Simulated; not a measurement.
```xyz
4
charge -1, multiplicity 1
C     0.5140    1.0108   -0.1611
Si   -0.4604   -0.3831    0.0710
O    -0.1943   -2.0569    0.3346
H     0.7477   -2.2405    0.3540
```

Work out the structure from the coordinates.

The species is CHOSi⁻. The point group is Cs. All atoms lie on one plane. Coordination: 1 Si bent; 1 O bent.

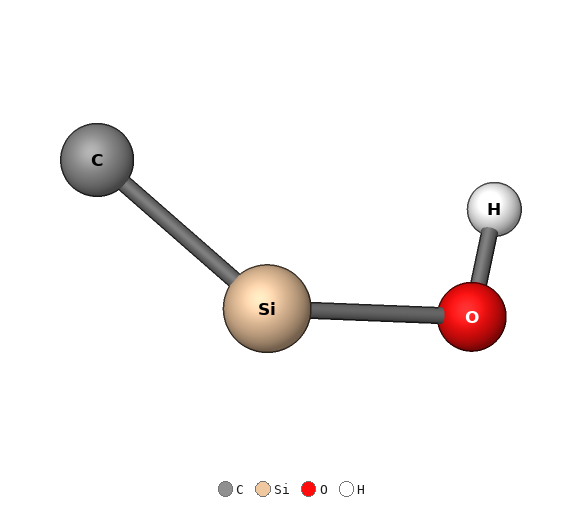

Source: calculation with the program.

Cost: the PBE0-D4/def2-TZVPPD run behind this (4 atoms in its input) took 1.1 s of wall time on 2 threads of Arm Neoverse V2. The host was shared, and the program was a development build.
